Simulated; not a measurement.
# λ, α²F and ρ(T) of Zn-Ag-Ag-Zn stack of (111) layers

Aim: how strongly do electrons couple to phonons in Zn-Ag-Ag-Zn stack of (111) layers, and what resistivity does that give?

Method: DFT PBEsol, scalar-relativistic, plane waves, PAW; PAW set soft_1.

## (1) The structure

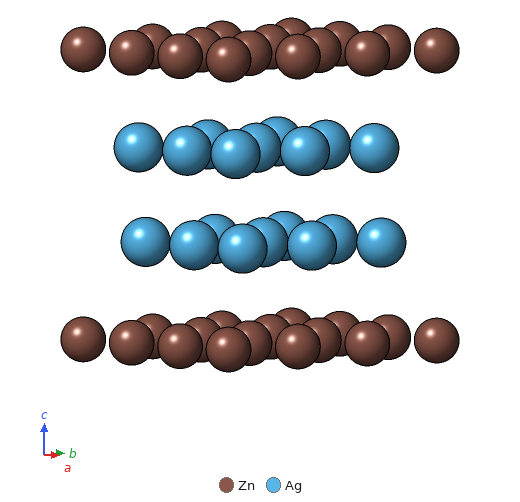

The starting structure, seen from the side, with the c axis up (zinc brown, silver blue). 3×3×1 cells are drawn. Some periodic images of atoms are drawn too.

The cell holds 4 atoms: 2 Zn and 2 Ag. Cell: a = 2.892 Å, b = 2.892 Å, c = 18.084 Å, α = 90.0°, β = 90.0°, γ = 120.0°. Vacuum lies along c.

## (2) Relaxing cell and atoms

The structure is brought to rest under this functional.

The input, input.yaml:

```yaml
crystal:
  lattice:
    - [2.89207, 0.0, 0.0]
    - [-1.44603, 2.5046, 0.0]
    - [0.0, 0.0, 18.08409]
  atoms:
    - { symbol: Zn, position: [0.0, 0.0, 0.30413478] }
    - { symbol: Ag, position: [0.33333333, 0.66666667, 0.43471159] }
    - { symbol: Ag, position: [0.66666667, 0.33333333, 0.56528841] }
    - { symbol: Zn, position: [0.0, 0.0, 0.69586522] }
  periodic: [true, true, false]
kpoints:
  mp_grid: { grid: [12, 12, 1] }
hamiltonian:
  xc: pbesol
  pseudopotentials: { kind: paw, paw: { folder: soft_1 }, xc_functional: pbe }
scf:
  occupations: { method: gaussian, width: 0.1 }
output:
  forces: true
  stress: true
  eigenvalues: true
relax:
  adjacent_minimum: "off"
  f_tol: 0.005
  max_steps: 80
  cell: { stress_2d_tol: 0.02 }
```

Launch:

```console
$ dft run input.yaml --threads 4 --pin off --max-ram 12288MiB --backend cpu --events-out ev --progress --plain --runs-dir out
```

Numbers of over 12 decimals in the logs are rounded to 6 here.

The program printed:

```text
Warning: crystal.periodic: the lattice vector that does not repeat stood 0.000° off the slab's normal, 18.084 Å along it as the deck builds it. The run solves the slab on a vector along the normal, 37.968 Å long, with every atom where it was (on the deck's vector they left 11.00 Å outside them, and the widest stretch free of ions among them is 2.36 Å). A fractional position that the run reports is one of the run's ce [...]
crystal.periodic: the lattice vector that does not repeat stood 0.000° off the slab's normal, 18.084 Å along it as the deck builds it. The run solves the slab on a vector along the normal, 37.968 Å long, with every atom where it was (on the deck's vector they left 11.00 Å outside them, and the widest stretch free of ions among them is 2.36 Å). A fractional position that the run reports is one of the run's cell, which [...]
Engine: dft, aarch64-unknown-linux-gnu
Pseudopotentials: kind: paw
Pseudopotential: Zn, paw, valence charge 12, recommended cutoff 420 eV (normal), soft_1/Zn.paw
Pseudopotential: Ag, paw, valence charge 19, recommended cutoff 420 eV (normal), soft_1/Ag.paw
Functional definition: PBEsol
  exchange = pbesol_x
  correlation = pbesol_c
Crystal: 4 atoms, lattice volume = 275.022 Å³
Basis set: ecut = 420 eV, 5371 PW (Γ), exchange–correlation on 40×40×512 points (8 copies of the dense FFT grid, shifted against one another)
Bands: 38, of which v1, the nominal top of the filled ones, is band 31 counted from 1 (30 counted from 0)
Symmetry: 12 space group operations
Space group: P-3m1 (ITA 164), of the structure as read, at distance tolerance 6.5e-5 Å
k-points: 19 of 144
Non-local potential: Zn, projectors of the file, l = 0: 2, l = 1: 2, l = 2: 3, l = 3: 1
Non-local potential: Ag, projectors of the file, l = 0: 3, l = 1: 2, l = 2: 2, l = 3: 1
PAW form: soft (Blöchl's): semilocal exchange-correlation on the pseudo side does not see the compensation charge
PAW frozen core: Zn, regenerated for the run's functional, and the local potential with it (the file was generated under x = pbe(κ = 0.804, μ = 0.219515), c = pbe(β = 0.066725))
PAW frozen core: Ag, regenerated for the run's functional, and the local potential with it (the file was generated under x = pbe(κ = 0.804, μ = 0.219515), c = pbe(β = 0.066725))
PAW one-centre angular grid: Zn, 590 points (default); XC on 64 Gauss nodes
PAW one-centre angular grid: Ag, 590 points (default); XC on 64 Gauss nodes
Initial density: superposition of atomic densities (neutral atoms: chi_scale 0, normalization atom)
Initial wavefunctions: pseudopotential atomic-orbital guess
Functional: x = pbesol(κ = 0.804, μ = 0.123457), c = pbesol(β = 0.046)
SCF iter   1: F=—  HF=-21606.249891 eV  |F-HF|=—  |Δ(HF+E_count)|=         —  Δρ=3.17e-2  dr2=3.03e0  ethr=3.10e-3  ⟨swp⟩=17.4  Hψ=5774  notcnv=0  defer=6
preconditioner: auto → LDOS  [insulator: Δε(μ)=0.118 eV  Ē_g=9.218 eV  σ=0.100 eV  W_gap=0.54  n_scr=24 (ndim 8)  ℏωp=15.2 eV  f_vac=0.714  D(μ)=2.07/eV (n_scr^D=14)  ε∞_Penn≈3.7  β→1.0]
SCF iter   2: F=—  HF=-21606.775955 eV  |F-HF|=—  |Δ(HF+E_count)|=   5.26e-1  Δρ=4.56e-2  dr2=4.10e0  ethr=3.10e-3  ⟨swp⟩=3.5  Hψ=2003  notcnv=0  defer=32
SCF iter   3: F=—  HF=-21605.427175 eV  |F-HF|=—  |Δ(HF+E_count)|=    1.35e0  Δρ=8.33e-3  dr2=1.25e-1  ethr=3.10e-3  ⟨swp⟩=2.9  Hψ=1830  notcnv=0  defer=35
SCF iter   4: F=—  HF=-21605.424476 eV  |F-HF|=—  |Δ(HF+E_count)|=   2.70e-3  Δρ=4.84e-3  dr2=3.79e-2  ethr=2.02e-4  ⟨swp⟩=2.6  Hψ=1764  notcnv=0  defer=36
SCF iter   5: F=—  HF=-21605.412577 eV  |F-HF|=—  |Δ(HF+E_count)|=   1.19e-2  Δρ=6.96e-4  dr2=1.07e-3  ethr=6.12e-5  ⟨swp⟩=2.9  Hψ=1553  notcnv=0  defer=36
SCF iter   6: F=—  HF=-21605.413123 eV  |F-HF|=—  |Δ(HF+E_count)|=   5.46e-4  Δρ=3.69e-4  dr2=3.43e-4  ethr=1.72e-6  ⟨swp⟩=3.2  Hψ=1865  notcnv=0  defer=35
SCF iter   7: F=—  HF=-21605.413105 eV  |F-HF|=—  |Δ(HF+E_count)|=   1.75e-5  Δρ=1.19e-4  dr2=2.51e-5  ethr=5.54e-7  ⟨swp⟩=3.3  Hψ=1546  notcnv=0  defer=35
SCF iter   8: F=—  HF=-21605.413189 eV  |F-HF|=—  |Δ(HF+E_count)|=   8.39e-5  Δρ=3.12e-5  dr2=4.86e-6  ethr=4.05e-8  ⟨swp⟩=3.0  Hψ=1494  notcnv=0  defer=35
SCF iter   9: F=—  HF=-21605.413191 eV  |F-HF|=—  |Δ(HF+E_count)|=   2.31e-6  Δρ=1.08e-5  dr2=4.34e-7  ethr=7.83e-9  ⟨swp⟩=2.7  Hψ=1123  notcnv=0  defer=35
iter 10 did not close the SCF: its close was put off until two iterations running show no level that it waits for move by more than its bar (scf_convergence_deferred on its scf_iter line)
SCF iter  10: F=-21605.413191 eV  HF=-21605.413191 eV  |F-HF|=3.10e-8  |Δ(HF+E_count)|=   8.83e-8  Δρ=4.20e-6  dr2=3.72e-8  ethr=1.61e-10  ⟨swp⟩=19.9  Hψ=4900  notcnv=0
iter 11 did not close the SCF: its close was put off until two iterations running show no level that it waits for move by more than its bar (scf_convergence_deferred on its scf_iter line)
SCF iter  11: F=-21605.413191 eV  HF=-21605.413191 eV  |F-HF|=3.90e-9  |Δ(HF+E_count)|=   4.00e-9  Δρ=5.02e-7  dr2=9.33e-10  ethr=6.01e-11  ⟨swp⟩=5.3  Hψ=3027  notcnv=0
SCF iter  12: F=-21605.413191 eV  HF=-21605.413191 eV  |F-HF|=7.79e-10  |Δ(HF+E_count)|=   3.26e-9  Δρ=1.24e-7  dr2=5.47e-11  ethr=1.50e-12  ⟨swp⟩=4.4  Hψ=2731  notcnv=0
SCF 1 converged in 12 iterations: F = -21605.413191 eV  dr2 = 5.47e-11
  greatest PAW one-centre occupation: 1.001 electrons in one spin orbital (limit 2), on the Ag atom at site 2 (counted from 0), in its partial waves of l = 0
relax step   1: F+E_penalty+E_count = -21605.41319134 eV  Δ(F+E_penalty+E_count) = +0.000e0 eV  max|allowed force component| = 3.432e-1 eV/Å  Δτ_max = 0.0000 Å  P = -8.747 N/m  Ω = 275.022 Å³  fix = [c, alpha, beta]  reactions: c -0.000 N/m  (12 SCF iters, dr2 threshold 1.00e-7 eV, accepted)
Crystal: 4 atoms, lattice volume = 251.860 Å³
Basis set: ecut = 420 eV, 4939 PW (Γ), exchange–correlation on 40×40×512 points (8 copies of the dense FFT grid, shifted against one another)
Initial density: handed on by an earlier stage of this run
Initial wavefunctions: those handed on with the density
iter 1 solved again at ethr=2.32e-4 eV; its pass at ethr=3.10e-3 eV (dr2=1.44e-1 eV) is discarded
SCF iter   1: F=—  HF=-21605.638572 eV  |F-HF|=—  |Δ(HF+E_count)|=         —  Δρ=6.48e-3  dr2=1.50e-1  ethr=2.32e-4  ⟨swp⟩=2.4  Hψ=6052  notcnv=0
preconditioner: auto → LDOS  [metal: Δε(μ)=0.065 eV  Ē_g=10.234 eV  σ=0.100 eV  W_gap=0.34  n_scr=26 (ndim 8)  ℏωp=15.9 eV  f_vac=0.722  D(μ)=3.41/eV (n_scr^D=18)  β→1.0]
SCF iter   2: F=—  HF=-21605.659912 eV  |F-HF|=—  |Δ(HF+E_count)|=   2.13e-2  Δρ=9.37e-3  dr2=1.36e-1  ethr=2.32e-4  ⟨swp⟩=2.8  Hψ=1650  notcnv=0
[...]
SCF iter   9: F=-21605.641853 eV  HF=-21605.641853 eV  |F-HF|=2.10e-8  |Δ(HF+E_count)|=   7.97e-8  Δρ=4.64e-6  dr2=2.97e-8  ethr=2.64e-10  ⟨swp⟩=5.8  Hψ=3458  notcnv=0
SCF 3 converged in 9 iterations: F = -21605.641853 eV  dr2 = 2.97e-8
relax step   3: F+E_penalty+E_count = -21605.64185342 eV  Δ(F+E_penalty+E_count) = -3.032e-2 eV  max|allowed force component| = 8.791e-2 eV/Å  Δτ_max = 0.1088 Å  P = -1.533 N/m  Ω = 252.606 Å³  energy of the carried Pulay correction = +3.011e-3 eV  fix = [c, alpha, beta]  reactions: c -0.000 N/m  (9 SCF iters, dr2 threshold 4.00e-7 eV, accepted)
[...]
relax step   4: F+E_penalty+E_count = -21605.66057968 eV  Δ(F+E_penalty+E_count) = -1.873e-2 eV  max|allowed force component| = 8.700e-2 eV/Å  Δτ_max = 0.0912 Å  P = -1.154 N/m  Ω = 247.803 Å³  energy of the carried Pulay correction = +3.693e-3 eV  fix = [c, alpha, beta]  reactions: c -0.000 N/m  (8 SCF iters, dr2 threshold 4.00e-7 eV, accepted)
[...]
relax step   5: F+E_penalty+E_count = -21605.66446321 eV  Δ(F+E_penalty+E_count) = -3.884e-3 eV  max|allowed force component| = 1.456e-2 eV/Å  Δτ_max = 0.0266 Å  P = +0.423 N/m  Ω = 244.219 Å³  energy of the carried Pulay correction = +4.210e-3 eV  fix = [c, alpha, beta]  reactions: c +0.000 N/m  (9 SCF iters, dr2 threshold 4.00e-7 eV, accepted)
[...]
relax step   6: F+E_penalty+E_count = -21605.66466493 eV  Δ(F+E_penalty+E_count) = -2.017e-4 eV  max|allowed force component| = 1.504e-2 eV/Å  Δτ_max = 0.0089 Å  P = +0.044 N/m  Ω = 245.105 Å³  energy of the carried Pulay correction = +4.081e-3 eV  fix = [c, alpha, beta]  reactions: c +0.000 N/m  (6 SCF iters, dr2 threshold 1.53e-7 eV, accepted)
[...]
relax step   7: F+E_penalty+E_count = -21605.66469535 eV  Δ(F+E_penalty+E_count) = -3.043e-5 eV  max|allowed force component| = 5.641e-4 eV/Å  Δτ_max = 0.0026 Å  P = -0.001 N/m  Ω = 245.143 Å³  energy of the carried Pulay correction = +4.076e-3 eV  fix = [c, alpha, beta]  reactions: c -0.000 N/m  (7 SCF iters, dr2 threshold 1.41e-8 eV, accepted)
Initial wavefunctions: pseudopotential atomic-orbital guess (no wavefunctions were taken with the density)
iter 1 solved again at ethr=2.03e-6 eV; its pass at ethr=3.10e-3 eV (dr2=1.26e-3 eV) is discarded
SCF iter   1: F=—  HF=-21605.660228 eV  |F-HF|=—  |Δ(HF+E_count)|=         —  Δρ=1.72e-4  dr2=2.05e-5  ethr=2.03e-6  ⟨swp⟩=5.2  Hψ=8871  notcnv=0
preconditioner: auto → LDOS  [metal: Δε(μ)=0.057 eV  Ē_g=10.311 eV  σ=0.100 eV  W_gap=0.31  n_scr=26 (ndim 8)  ℏωp=16.1 eV  f_vac=0.710  D(μ)=2.48/eV (n_scr^D=16)  β→1.0]
SCF iter   2: F=—  HF=-21605.660263 eV  |F-HF|=—  |Δ(HF+E_count)|=   3.52e-5  Δρ=2.45e-4  dr2=8.66e-5  ethr=3.31e-8  ⟨swp⟩=3.9  Hψ=2017  notcnv=0
SCF iter   3: F=—  HF=-21605.660267 eV  |F-HF|=—  |Δ(HF+E_count)|=   4.30e-6  Δρ=2.51e-4  dr2=7.57e-5  ethr=3.31e-8  ⟨swp⟩=4.5  Hψ=1901  notcnv=0
SCF iter   4: F=—  HF=-21605.660240 eV  |F-HF|=—  |Δ(HF+E_count)|=   2.72e-5  Δρ=7.07e-5  dr2=6.31e-6  ethr=3.31e-8  ⟨swp⟩=2.8  Hψ=1340  notcnv=0
SCF iter   5: F=—  HF=-21605.660237 eV  |F-HF|=—  |Δ(HF+E_count)|=   2.70e-6  Δρ=1.55e-5  dr2=5.75e-7  ethr=1.02e-8  ⟨swp⟩=3.4  Hψ=1666  notcnv=0
SCF iter   6: F=—  HF=-21605.660338 eV  |F-HF|=—  |Δ(HF+E_count)|=   1.00e-4  Δρ=2.74e-6  dr2=1.56e-8  ethr=9.27e-10  ⟨swp⟩=3.2  Hψ=1557  notcnv=0
SCF iter   7: F=—  HF=-21605.660338 eV  |F-HF|=—  |Δ(HF+E_count)|=   2.29e-8  Δρ=6.72e-7  dr2=1.44e-9  ethr=2.52e-11  ⟨swp⟩=3.3  Hψ=1744  notcnv=0
SCF iter   8: F=—  HF=-21605.660338 eV  |F-HF|=—  |Δ(HF+E_count)|=   3.65e-9  Δρ=2.12e-7  dr2=7.20e-11  ethr=2.32e-12  ⟨swp⟩=3.3  Hψ=1439  notcnv=0
SCF iter   9: F=—  HF=-21605.660338 eV  |F-HF|=—  |Δ(HF+E_count)|=   1.38e-9  Δρ=6.19e-8  dr2=6.37e-12  ethr=1.00e-12  ⟨swp⟩=2.0  Hψ=1184  notcnv=0
SCF iter  10: F=-21605.660338 eV  HF=-21605.660338 eV  |F-HF|=3.49e-10  |Δ(HF+E_count)|=  2.26e-10  Δρ=1.17e-8  dr2=3.00e-13  ethr=1.00e-12  ⟨swp⟩=14.5  Hψ=5852  notcnv=0
SCF 8 converged in 10 iterations: F = -21605.660338 eV  dr2 = 3.00e-13
relax step   8: F+E_penalty+E_count = -21605.66033781 eV  Δ(F+E_penalty+E_count) = +4.358e-3 eV  max|allowed force component| = 4.199e-4 eV/Å  Δτ_max = 0.0000 Å  P = +0.005 N/m  Ω = 245.143 Å³  fix = [c, alpha, beta]  reactions: c +0.000 N/m  stress off target by 5.06e-3 N/m on what of the cell is left free  SCF on the basis re-selected at this cell (its energy is not comparable with the rows above)  (10 SCF iters)
basis re-selected at this cell: Δ(F+E_penalty+E_count) = +4.358e-3 eV, ΔP = +0.007 N/m vs the last step (what re-selecting the basis moved, of the pressure what is left beyond the Pulay correction that the steps carried, after the strain that the cell walked since its last selection, with what the two solves' SCF thresholds leave and, on support functions, any second-order correction that the steps lacked; it is no m [...]
SCF converged after 10 iterations
Free energy (F): -21605.660338 eV
Harris-Foulkes:  -21605.660338 eV  (|F-HF|=3.49e-10)
Internal energy: -21605.647933 eV  (E = F + TS)
E sigma→0 (E₀):  -21605.654135 eV
Entropy (-TS):   -0.012405 eV (-3.101 meV/atom)
Fermi energy:    -4.547063 eV
--- Per-component energies (eV) ---
  E_band       = -1582.111830
  E_kinetic    = 1229.409647
  E_local      = -365331.951926  (includes V_loc(G=0)·N_el)
  E_nonlocal   = 1706.208319
  E_hartree    = 181575.447190
  E_xc         = -471.578704
  E_vxc        = -504.420018  (∫ρ·V_xc dr)
  E_paw        = -11491.607236  (= ΣΔE_a)
  E_vpaw       = -1832.252485  (= ΣTr[D̂ρ^β])
  E_aug_tail   = 0.000216  (compensation charges beyond the density's cutoff)
  E_ewald      = 171176.184370
  E_core_change = 2.240192  (= ΣΔE_core)
  E_smearing   = -0.012405  (= −TS)
  E_closure    = 0.000000  (closes the sum)
  Σ components = -21605.660338   (vs F -21605.660338, Δ=0.00e0)
--- Forces (eV/Å), atoms counted from 1 ---
  atom   1  Zn     0.00000000     0.00000000     0.00014718
  atom   2  Ag     0.00000000    -0.00000000     0.00041994
  atom   3  Ag    -0.00000000     0.00000000    -0.00041994
  atom   4  Zn    -0.00000000    -0.00000000    -0.00014718
  max |Σ_I F_I| component: 3.47e-18 eV/Å
--- 2D stress c σ (N/m, compression-positive) ---
        0.005057      -0.000000       0.000000
        0.000000       0.005057       0.000000
        0.000000       0.000000       0.000000
  P = ½ c Tr σ = 0.0051 N/m
--- Band table (eV; the first three rows and the last of 19) ---
  k-point 0: bands = [... 27 lower, -8.4133, -8.4133, -8.0566, -8.0566, -7.2295, -5.8578, -1.4661 (-1.4661°), -0.5306 (-0.5348°), ... 3 higher]
  k-point 1: bands = [... 27 lower, -8.5529, -8.4567, -8.1383, -8.0630, -6.9902, -5.4254, -1.3329 (-1.3329°), -0.3372 (-0.3415°), ... 3 higher]
  k-point 2: bands = [... 27 lower, -8.7899, -8.5565, -8.0873, -8.0778, -6.3949, -4.4197, -0.9241 (-0.9241°), 0.2400 (0.2353°), ... 3 higher]
  k-point 18: bands = [... 27 lower, -8.3624, -2.6614, -2.6614, -2.5480, -2.4612, -2.4612, -2.1898, 0.3981, ... 3 higher]
  ° read free of the cell's end (the report's vacuum.weakly_bound_levels)
  °? not known for the slab's own: over its row's bound_up_to_ev there, or no deeper under its free states than its continued_xc_part_ev in size
--- Relaxed structure (7 steps of the walk, 7 accepted, 1 SCFs on fresh bases) ---
  F+E_penalty+E_count = -21605.66033781 eV   max|allowed force component| = 4.199e-4 eV/Å   (the final SCF, on the basis selected at the relaxed cell)
  cell:  # Å, volume = 245.1432 Å³
    - [2.730453, -2.725434937648976e-6, 0]
    - [-1.365224, 2.364643, 0]
    - [0, 0, 37.968177]
  atoms:
    - { symbol: Zn, position: [-4.908898740764445e-19, 4.908932688166771e-19, 0.143108] }
    - { symbol: Ag, position: [0.333333, 0.666667, 0.205473] }
    - { symbol: Ag, position: [0.666667, 0.333333, 0.270823] }
    - { symbol: Zn, position: [4.908898740764428e-19, -4.908932688166761e-19, 0.333188] }
```

Wall time 36 s (4 threads of Arm Neoverse V1, shared host); peak memory 0.69 GiB.

Relaxation path:

```
step  energy less that of the first step (eV)  largest force component (eV/Å)  volume (Å³)
   1                                   0.0000                          0.3432       275.02
   2                                  -0.1983                          0.2217       251.86
   3                                  -0.2287                          0.0879       252.61
   4                                  -0.2474                          0.0870       247.80
   5                                  -0.2513                          0.0146       244.22
   6                                  -0.2515                          0.0150       245.10
   7                                  -0.2515                          0.0006       245.14
  8*                                  -0.2471                          0.0004       245.14
```

Relaxation steps marked * repeat the geometry before them on a plane-wave basis chosen anew for their cell, so energy and pressure can jump there.

The run keeps the 12 symmetry operations that it works with, so distortions that break them were not tested.

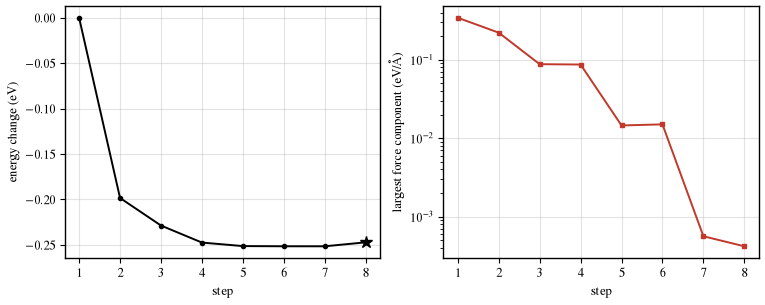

Energy and largest force along the relaxation. Stars mark steps on a basis chosen anew.

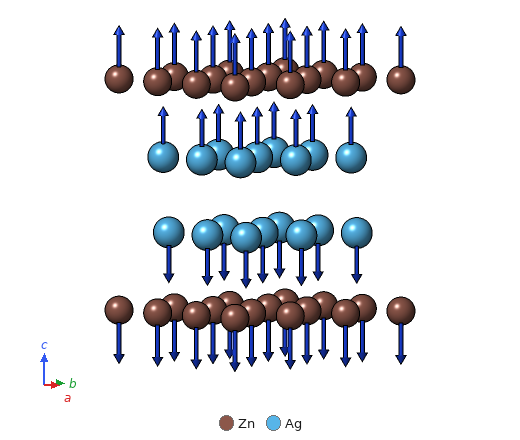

Displacements in the relaxation, exaggerated, measured against the changing cell; the longest in the cell stands for 0.07 Å. 3×3×1 cells are drawn. Some periodic images of atoms are drawn too.

```
cell as run  before  after  change
      a (Å)   2.892  2.730  -5.6 %
      b (Å)   2.892  2.730  -5.6 %
```

The atoms that moved most (Å, along periodic axes as changes of fractional coordinates times the final cell, across vacuum about the mean position):

```
atom     dx     dy      dz  length
 Zn4  0.000  0.000   0.066   0.066
 Zn1  0.000  0.000  -0.066   0.066
 Ag2  0.000  0.000  -0.060   0.060
 Ag3  0.000  0.000   0.060   0.060
```

The relaxed structure:

```xyz
4
Lattice="2.7305 0.0000 0.0000 -1.3652 2.3646 0.0000 0.0000 0.0000 37.9682" Properties=species:S:1:pos:R:3
Zn    0.0000    0.0000    5.4336
Ag    0.0000    1.5764    7.8014
Ag    1.3652    0.7882   10.2827
Zn    0.0000    0.0000   12.6505
```

Numbers from this step:

| Item | Value |
| --- | --- |
| metallic on mesh | yes |
| gap on the k-mesh | 0 eV |

The relaxation ends with a largest force component of 4.2e-4 eV/Å.

## (3) Tight relaxation

Phonons are second derivatives about the minimum, so the remaining forces must be small: the thresholds are tightened.

input.yaml, the sections that differ from step 2:

```yaml
crystal:
  lattice:
    - [2.7304530573, -2.7254e-06, 0.0]
    - [-1.3652241683, 2.3646430741, 0.0]
    - [0.0, 0.0, 37.9681770654]
  atoms:
    - { symbol: Zn, position: [0.0, 0.0, 0.1431081442] }
    - { symbol: Ag, position: [0.3333333333, 0.6666666667, 0.2054725597] }
    - { symbol: Ag, position: [0.6666666667, 0.3333333333, 0.2708234176] }
    - { symbol: Zn, position: [0.0, 0.0, 0.333187833] }
  periodic: [true, true, false]
scf:
  occupations: { method: methfessel_paxton, width: 0.2 }
relax:
  adjacent_minimum: "off"
  f_tol: 0.001
  max_steps: 60
  cell: { stress_2d_tol: 0.002 }
# kpoints, hamiltonian, output: as in step 2
```

The program printed:

```text
[the first part of the log is left out]
  E_core_change = 2.240192  (= ΣΔE_core)
  E_smearing   = -0.006992  (= −TS)
  E_closure    = 0.000000  (closes the sum)
  Σ components = -21605.656052   (vs F -21605.656052, Δ=0.00e0)
[...]
--- 2D stress c σ (N/m, compression-positive) ---
        0.000387      -0.000000      -0.000000
        0.000000       0.000387      -0.000000
       -0.000000      -0.000000       0.000000
  P = ½ c Tr σ = 0.0004 N/m
--- Band table (eV; the first three rows and the last of 19) ---
[...]
° read free of the cell's end (the report's vacuum.weakly_bound_levels)
[...]
--- Relaxed structure (4 steps of the walk, 4 accepted, 1 SCFs on fresh bases) ---
[...]
cell:  # Å, volume = 244.9121 Å³
    - [2.729166, -2.724163845335517e-6, 0]
    - [-1.364581, 2.363528, 0]
    - [0, 0, 37.9681770654]
  atoms:
    - { symbol: Zn, position: [0, 0, 0.143008] }
    - { symbol: Ag, position: [0.333333, 0.666667, 0.205445] }
    - { symbol: Ag, position: [0.666667, 0.333333, 0.270851] }
    - { symbol: Zn, position: [0, 0, 0.333288] }
```

Wall time 22 s (4 threads); peak memory 0.7 GiB.

Little changed from the start: no atom moved by 0.005 Å and no cell edge by 0.1 %.

(Continued in part 2 of 4.)

[Logs are printed without paths, hosts, clocks, repeated set-up lines and the standing remarks that a program may print on its own settings, such as how far it seeks lower states.]

[Hosts, paths, dates, database ids (printed as entryN), source tags and the programs' standing remarks are cut or masked in the printed files.]
